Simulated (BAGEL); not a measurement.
# C4H9NO (isobutyramide): B3LYP/6-31G(d) (density fitting with cc-pvqz-jkfit, spherical functions)

Aim: the energy change on altering one bond length of C4H9NO (isobutyramide) at B3LYP/6-31G* (density fitting with cc-pvqz-jkfit, spherical functions), from 2 runs. 

The calculation is run with BAGEL 1.2.2.

## (1) Starting point

C4H9NO has 15 atoms, charge 0, and is taken as a singlet. SMILES: `CC(C)C(N)=O`. The coordinates come from a PBE0-D4/def2-TZVP relaxation. This is one conformer, not always the lowest.

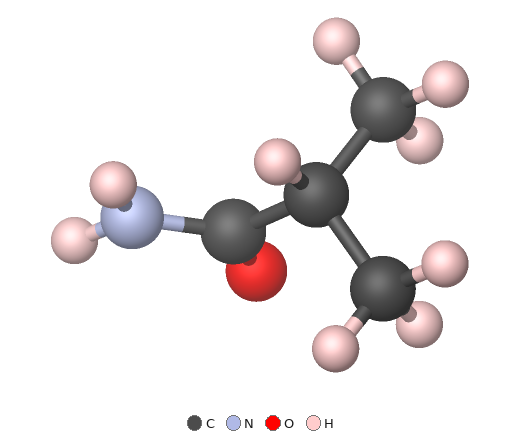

Viewed from a chosen angle; carbon dark grey, nitrogen light blue, oxygen red, hydrogen pink.

## (2) The energy at B3LYP/6-31G(d) (density fitting with cc-pvqz-jkfit, spherical functions)

File dft.json:

```json
{ "bagel" : [

{
  "title" : "molecule",
  "basis" : "6-31gs.json",
  "df_basis" : "cc-pvqz-jkfit",
  "angstrom" : true,
  "geometry" : [
    { "atom" : "C", "xyz" : [      -0.886460,      -1.357010,      -0.008470 ] },
    { "atom" : "C", "xyz" : [       0.152860,      -0.266160,      -0.234370 ] },
    { "atom" : "C", "xyz" : [      -0.079560,       0.457610,      -1.554600 ] },
    { "atom" : "C", "xyz" : [       0.073040,       0.738840,       0.904030 ] },
    { "atom" : "N", "xyz" : [       1.195520,       0.871210,       1.652710 ] },
    { "atom" : "O", "xyz" : [      -0.932250,       1.380650,       1.127590 ] },
    { "atom" : "H", "xyz" : [      -0.703740,      -1.901350,       0.921020 ] },
    { "atom" : "H", "xyz" : [      -0.871810,      -2.074040,      -0.832480 ] },
    { "atom" : "H", "xyz" : [      -1.881810,      -0.912820,       0.049390 ] },
    { "atom" : "H", "xyz" : [       1.150520,      -0.720400,      -0.246730 ] },
    { "atom" : "H", "xyz" : [      -0.062300,      -0.250830,      -2.385950 ] },
    { "atom" : "H", "xyz" : [       0.684080,       1.217250,      -1.737480 ] },
    { "atom" : "H", "xyz" : [      -1.052270,       0.952510,      -1.538420 ] },
    { "atom" : "H", "xyz" : [       1.189140,       1.524130,       2.417280 ] },
    { "atom" : "H", "xyz" : [       2.025040,       0.340410,       1.466470 ] }
  ]
},

{ "title" : "ks", "xc_func" : "b3lyp" },

{ "title" : "print", "file" : "orbitals.molden", "orbitals" : true }

]}
```

The basis set 6-31G* is read from a file made from the Basis Set Exchange's data (not shown).

The run is started by

```console
$ BAGEL_NUM_THREADS=1 BAGEL dft.json > dft.out
```

Standard output:

```text
* using 1 threads per process

  ===============================================================
  ===============================================================

  *** Geometry ***

  { "atom" : "C", "xyz" : [     -1.675167,     -2.564377,     -0.016006 ] },
  { "atom" : "C", "xyz" : [      0.288864,     -0.502970,     -0.442895 ] },
  { "atom" : "C", "xyz" : [     -0.150347,      0.864758,     -2.937768 ] },
  { "atom" : "C", "xyz" : [      0.138026,      1.396205,      1.708369 ] },
  { "atom" : "N", "xyz" : [      2.259205,      1.646348,      3.123169 ] },
  { "atom" : "O", "xyz" : [     -1.761697,      2.609050,      2.130836 ] },
  { "atom" : "H", "xyz" : [     -1.329876,     -3.593031,      1.740476 ] },
  { "atom" : "H", "xyz" : [     -1.647482,     -3.919368,     -1.573159 ] },
  { "atom" : "H", "xyz" : [     -3.556106,     -1.724980,      0.093334 ] },
  { "atom" : "H", "xyz" : [      2.174168,     -1.361359,     -0.466252 ] },
  { "atom" : "H", "xyz" : [     -0.117730,     -0.474000,     -4.508792 ] },
  { "atom" : "H", "xyz" : [      1.292724,      2.300269,     -3.283361 ] },
  { "atom" : "H", "xyz" : [     -1.988502,      1.799983,     -2.907192 ] },
  { "atom" : "H", "xyz" : [      2.247149,      2.880188,      4.567997 ] },
  { "atom" : "H", "xyz" : [      3.826771,      0.643282,      2.771227 ] },

  Number of auxiliary basis functions:     1095

  Since a DF basis is specified, we compute 2- and 3-index integrals:
    o Being stored without compression. Storage requirement is 0.091 GB

  Number of basis functions:      102
  Number of electrons      :       48

    * METHOD: MOLECULE                             1.45

  *** Kohn-Sham DFT ***

    * Removing 32527 points whose weight is below 1.00e-10
    * Grid points: 191063

  === Nuclear Repulsion ===
   248.9705358727

       - DIIS with orbital gradients will be used.

  === KS iteration (b3lyp / 6-31gs.json) ===
      0       -231.18155002          0.13279865           0.83
      1       -188.96857838          0.14334594           0.82
      2       -175.03226678          0.18895779           0.82
      3       -248.73897073          0.12557551           0.83
      4       -285.94889499          0.04950444           0.83
      5       -287.22021731          0.03122955           0.82
      6       -287.53457337          0.01944332           0.82
      7       -287.81880888          0.00460726           0.83
      8       -287.83113676          0.00234320           0.82
      9       -287.83467609          0.00067691           0.82
     10       -287.83495127          0.00019146           0.83
     11       -287.83497516          0.00005873           0.83
     12       -287.83497738          0.00001334           0.83
     13       -287.83497743          0.00000950           0.83
     14       -287.83497748          0.00000376           0.83
     15       -287.83497749          0.00000107           0.83
     16       -287.83497749          0.00000040           0.83
     17       -287.83497749          0.00000011           0.83
     18       -287.83497749          0.00000005           0.83
     19       -287.83497749          0.00000002           0.83
     20       -287.83497749          0.00000001           0.83
     21       -287.83497749          0.00000000           0.83
    * SCF iteration converged.

    * Permanent dipole moment:
           (   -1.264312,     0.559950,    -0.010412) a.u.

    * METHOD: KS                                  19.70

    * METHOD: PRINT                                0.02

  ===============================================================
```

It took 22 s on 1 thread of Arm Neoverse V2, shared host; peak memory 0.89 GiB.

## (3) The distorted shape, same level

File calc.json:

```json
{ "bagel" : [

{
  "title" : "molecule",
  "basis" : "6-31gs.json",
  "df_basis" : "cc-pvqz-jkfit",
  "angstrom" : true,
  "geometry" : [
    { "atom" : "C", "xyz" : [   -0.846548,   -1.859535,   -0.577698 ] },
    { "atom" : "C", "xyz" : [    0.192772,   -0.768685,   -0.803598 ] },
    { "atom" : "C", "xyz" : [   -0.039648,   -0.044915,   -2.123828 ] },
    { "atom" : "C", "xyz" : [    0.073040,    0.738840,    0.904030 ] },
    { "atom" : "N", "xyz" : [    1.195520,    0.871210,    1.652710 ] },
    { "atom" : "O", "xyz" : [   -0.932250,    1.380650,    1.127590 ] },
    { "atom" : "H", "xyz" : [   -0.663828,   -2.403875,    0.351792 ] },
    { "atom" : "H", "xyz" : [   -0.831898,   -2.576565,   -1.401708 ] },
    { "atom" : "H", "xyz" : [   -1.841898,   -1.415345,   -0.519838 ] },
    { "atom" : "H", "xyz" : [    1.190432,   -1.222925,   -0.815958 ] },
    { "atom" : "H", "xyz" : [   -0.022388,   -0.753355,   -2.955178 ] },
    { "atom" : "H", "xyz" : [    0.723992,    0.714725,   -2.306708 ] },
    { "atom" : "H", "xyz" : [   -1.012358,    0.449985,   -2.107648 ] },
    { "atom" : "H", "xyz" : [    1.189140,    1.524130,    2.417280 ] },
    { "atom" : "H", "xyz" : [    2.025040,    0.340410,    1.466470 ] }
  ]
},
{ "title" : "ks", "xc_func" : "b3lyp" },
{ "title" : "print", "file" : "orbitals.molden", "orbitals" : true }

]}
```

The basis set 6-31G* is read from a file made from the Basis Set Exchange's data (not shown).

The run is started by

```console
$ BAGEL_NUM_THREADS=1 BAGEL calc.json > calc.out
```

Standard output:

```text
* using 1 threads per process

  ===============================================================
  ===============================================================

  *** Geometry ***

  { "atom" : "C", "xyz" : [     -1.599744,     -3.514012,     -1.091691 ] },
  { "atom" : "C", "xyz" : [      0.364286,     -1.452604,     -1.518580 ] },
  { "atom" : "C", "xyz" : [     -0.074924,     -0.084877,     -4.013453 ] },
  { "atom" : "C", "xyz" : [      0.138026,      1.396205,      1.708369 ] },
  { "atom" : "N", "xyz" : [      2.259205,      1.646348,      3.123169 ] },
  { "atom" : "O", "xyz" : [     -1.761697,      2.609050,      2.130836 ] },
  { "atom" : "H", "xyz" : [     -1.254453,     -4.542665,      0.664791 ] },
  { "atom" : "H", "xyz" : [     -1.572059,     -4.869002,     -2.648844 ] },
  { "atom" : "H", "xyz" : [     -3.480683,     -2.674614,     -0.982351 ] },
  { "atom" : "H", "xyz" : [      2.249590,     -2.310993,     -1.541937 ] },
  { "atom" : "H", "xyz" : [     -0.042307,     -1.423635,     -5.584477 ] },
  { "atom" : "H", "xyz" : [      1.368147,      1.350635,     -4.359046 ] },
  { "atom" : "H", "xyz" : [     -1.913079,      0.850348,     -3.982877 ] },
  { "atom" : "H", "xyz" : [      2.247149,      2.880188,      4.567997 ] },
  { "atom" : "H", "xyz" : [      3.826771,      0.643282,      2.771227 ] },

  Number of auxiliary basis functions:     1095

  Since a DF basis is specified, we compute 2- and 3-index integrals:
    o Being stored without compression. Storage requirement is 0.091 GB

  Number of basis functions:      102
  Number of electrons      :       48

    * METHOD: MOLECULE                             1.45

  *** Kohn-Sham DFT ***

    * Removing 30503 points whose weight is below 1.00e-10
    * Grid points: 193087

  === Nuclear Repulsion ===
   227.0124018871

       - DIIS with orbital gradients will be used.

  === KS iteration (b3lyp / 6-31gs.json) ===
      0       -234.02096577          0.11762694           0.82
      1       -187.88336833          0.13795471           0.81
      2       -158.75669140          0.14546786           0.81
      3       -243.25307957          0.21428272           0.81
      4       -270.84938445          0.09041970           0.81
      5       -286.90744371          0.02972227           0.82
      6       -285.81763263          0.05088540           0.81
      7       -287.62222847          0.01356464           0.82
      8       -287.73890532          0.00480635           0.82
      9       -287.75041907          0.00202133           0.82
     10       -287.75289237          0.00078319           0.82
     11       -287.75342237          0.00020941           0.82
     12       -287.75345151          0.00009045           0.82
     13       -287.75345660          0.00003731           0.82
     14       -287.75345757          0.00001408           0.82
     15       -287.75345773          0.00000444           0.82
     16       -287.75345774          0.00000307           0.82
     17       -287.75345774          0.00000170           0.83
     18       -287.75345775          0.00000023           0.83
     19       -287.75345775          0.00000011           0.83
     20       -287.75345775          0.00000005           0.83
     21       -287.75345775          0.00000002           0.83
     22       -287.75345775          0.00000001           0.82
     23       -287.75345775          0.00000000           0.82
    * SCF iteration converged.

    * Permanent dipole moment:
           (   -1.228860,     0.475412,    -0.090749) a.u.

    * METHOD: KS                                  21.21

    * METHOD: PRINT                                0.02

  ===============================================================
```

Run time: 23 s. Hardware: 1 thread of Arm Neoverse V2, shared host; peak memory 0.9 GiB.

## (4) Summary of results

At B3LYP/6-31G* (density fitting with cc-pvqz-jkfit, spherical functions):

```
                                                         quantity          value
                                        first shape: total energy  -287.83498 Eh
                                       first shape: dipole moment         3.51 D
                                         first shape: HOMO energy       -6.54 eV
                                         first shape: LUMO energy        1.11 eV
                                       first shape: HOMO–LUMO gap        7.64 eV
                                    distorted shape: total energy  -287.75346 Eh
                                   distorted shape: dipole moment         3.36 D
                                     distorted shape: HOMO energy       -5.84 eV
                                     distorted shape: LUMO energy       -0.36 eV
                                   distorted shape: HOMO–LUMO gap        5.48 eV
energy change with the C2–C4 bond stretched from 1.521 to 2.281 Å       2.218 eV
```

**Reading.** With the C2–C4 bond stretched from 1.521 to 2.281 Å the energy rises by 2.22 eV (51 kcal/mol). The first shape isn't relaxed at this level, so the change isn't measured from a minimum.
